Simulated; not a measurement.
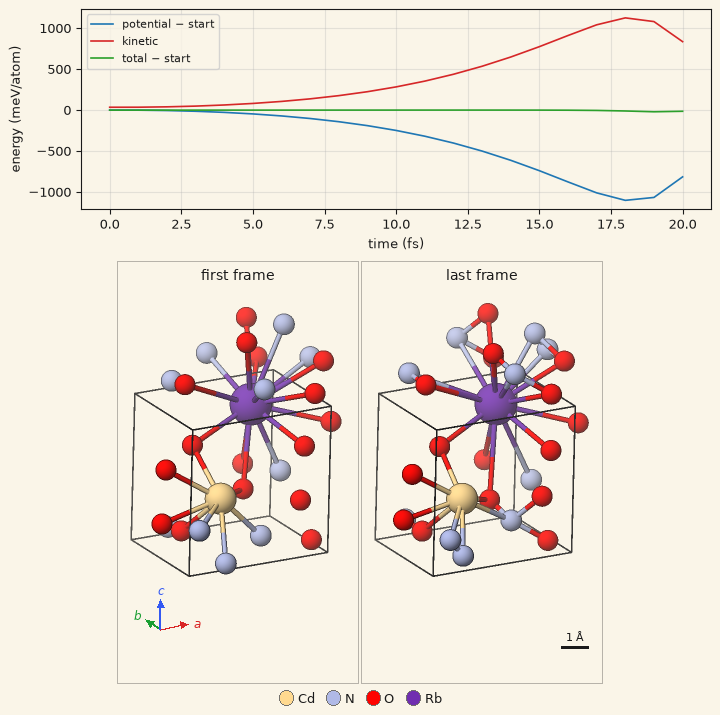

First-principles dynamics of an amorphous cell of composition RbCdN3O6 (11 atoms in the cell), 20 fs long. A ball-and-stick model of the simulation cell, seen slightly off an axis. Bonds to atoms that aren't drawn are left out.

Level of theory: DFT, PAW plane waves, PBE. Settings: plane-wave cutoff 420 eV; k-point mesh 3 × 3 × 3; Fermi-Dirac smearing 0.1 eV; constant energy (NVE); velocities drawn for 300 K; time step 1 fs.

The input:
```yaml
crystal:
  lattice:
    - [5.613574, -0.037995, 0.46719]
    - [0.096927, 5.508816, 0.180326]
    - [-0.1866, -0.532931, 5.711395]
  atoms:
    - { symbol: Cd, position: [0.278759, 0.149304, 0.447743] }
    - { symbol: "N", position: [0.959588, 0.745519, 0.380655] }
    - { symbol: "N", position: [0.604327, 0.214555, 0.125679] }
    - { symbol: "N", position: [0.201684, 0.852429, 0.091104] }
    - { symbol: O, position: [0.587018, 0.495556, 0.37831] }
    - { symbol: O, position: [0.835164, 0.096555, 0.360355] }
    - { symbol: O, position: [0.96405, 0.197279, 0.043672] }
    - { symbol: O, position: [0.143989, 0.489383, 0.164689] }
    - { symbol: O, position: [0.890691, 0.182342, 0.699092] }
    - { symbol: O, position: [0.225005, 0.526247, 0.727991] }
    - { symbol: Rb, position: [0.714272, 0.697598, 0.886139] }
kpoints:
  mp_grid: { grid: [3, 3, 3] }
magnetization:
  spin_polarized: false
scf:
  occupations: { method: fermi_dirac, width: 0.1 }
  mixing: { algorithm: msr1, beta: 0.7, ndim: 8 }
hamiltonian:
  pseudopotentials: { kind: paw }
  xc: pbe
basis:
  ecutwfc: 420
md:
  timestep: 1.0
  n_steps: 20
  ensemble: nve
  temperature: 300.0
  initial_velocities: maxwell_boltzmann
  seed: 900653
```

Command:
```bash
dft run input.yaml --threads 2 --pin off --max-ram 2560MiB --backend cpu --events-out ev --progress --plain --runs-dir out
```

**How well is the energy conserved, and can the run be trusted?**

The total energy moves between −20 and 0.6 meV per atom from its start, in jumps that begin near 16 fs. That is too much for reliable dynamics. The mean temperature in the second half is 6213 K (standard deviation 2426 K). It is well above the start because potential energy is released as heat. The potential energy still changes at the end, so equilibrium isn't shown. The potential energy in the second half lies on average 699 meV per atom below the first frame.

Limits of the set-up: the periodic images lie only 5.5 Å apart, so the values are limited by the cell's size.

The run behind this (11 atoms in its input) needed 3.2 min of wall time on 2 threads of Arm Neoverse N1. The host was shared, and the program was a development build.
